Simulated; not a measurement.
The electronic bands computed for (11,0) C nanotube.

Computed with an electronic-structure code: DFT LDA, plane waves, PAW; bands of a perfect wire at the PBE geometry. Run with cutoff 420 eV, 1×1×15 k-mesh, Fermi-Dirac occupations, smearing width 0.05 eV.

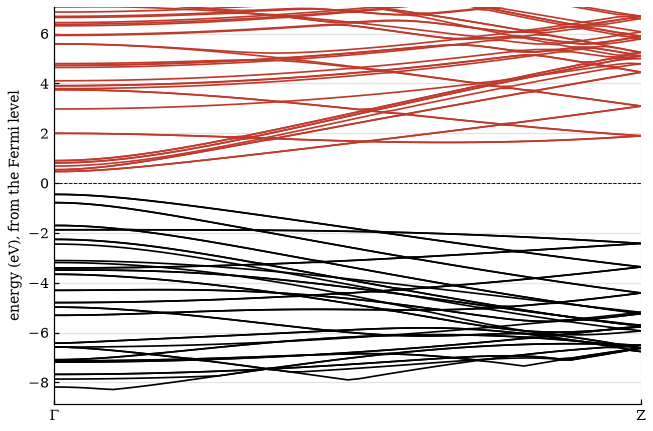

Electronic bands along the path; lines of filled and empty bands in two colours.

Question: What are the main numbers here, and why do they look so?

The 176 valence electrons fill 88 bands exactly, which allows a gap. The path shows a direct gap of 0.91 eV (valence top at Γ, conduction bottom at Γ).

The run (SCF and bands, LDA, C, 44 atoms, k-mesh 1×1×15, cutoff 420 eV) took 83 s on 8 threads of Arm Neoverse V1, shared host.

[Hosts, paths, dates, database ids (printed as entryN), source tags and the programs' standing remarks are cut or masked in the printed files.]
